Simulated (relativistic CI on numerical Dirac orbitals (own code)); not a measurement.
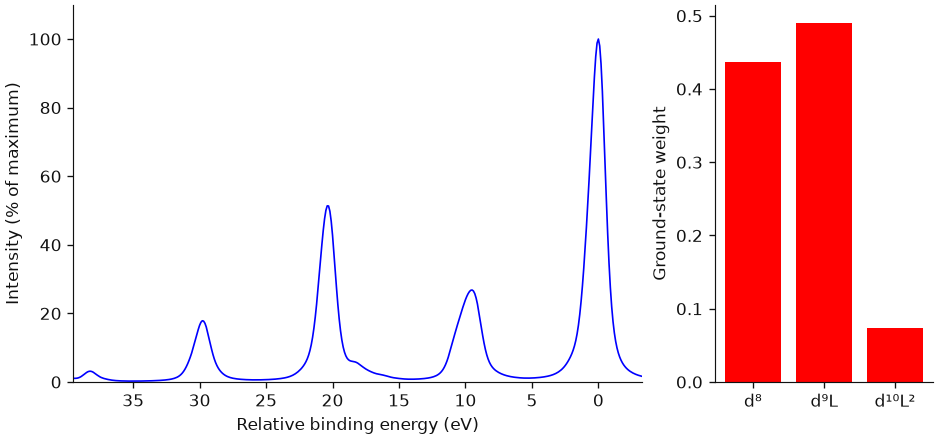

2p photoemission of nominal Cu³⁺ (d⁸) with Δ = −0.3, U_dd = 6.7, U_pd = 8.6, 10Dq = 0.7 (ligand 0.1), V(eg) = 3.8, V(t2g) = −1.85 eV, final-state hopping scaled by 1. Charge-transfer multiplet model of a cubic metal–ligand cluster, up to 2 ligand holes (L), atomic integrals computed for Dirac–Coulomb–Breit ions and scaled by 0.8, 300 K, Voigt broadening (Lorentzian 0.6 eV, Gaussian 0.8 eV). Energies are counted from the highest peak in the lower part of the range.

Q: Describe the spectrum and the ground state.

A: The main maxima lie at 0.0 eV (100), 9.5 eV (27), 20.4 eV (51) and 29.8 eV (18), heights in % of the largest. The features below about 14 eV belong to the 2p₃/₂ hole, those above mostly to the 2p₁/₂ hole. The ground state is 44 % d⁸, 49 % d⁹L and 7 % d¹⁰L², with 8.64 d electrons and S = 1.00.
